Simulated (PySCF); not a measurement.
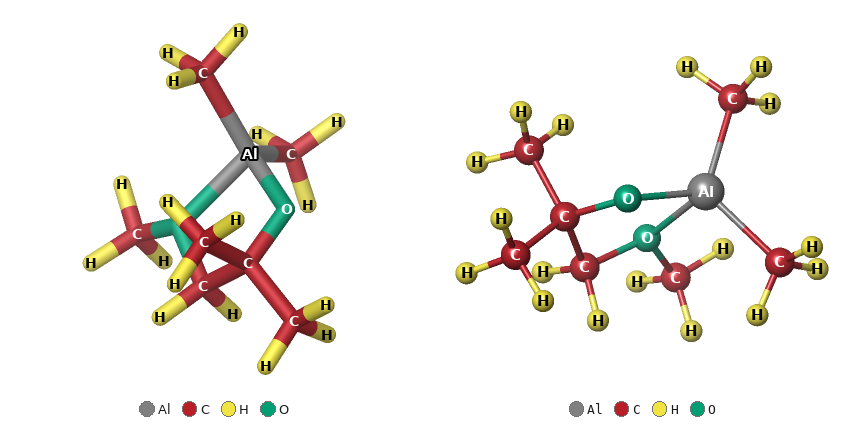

The picture comes from a calculation with PySCF.

Two views of one molecule.

What does the picture show?

The molecule is C₇H₁₇AlO₂. This geometry has C1 symmetry. Coordination, clear cases only: 7 C tetrahedral; 1 O bent.

Run time: the PBE0-D3(BJ)/def2-SVP geometry optimisation behind this (27 atoms in its input) needed 8.3 min (wall time) on 2 threads of Intel Xeon Platinum 8259CL, with a peak memory of 1.5 GiB. The host was shared with other jobs.
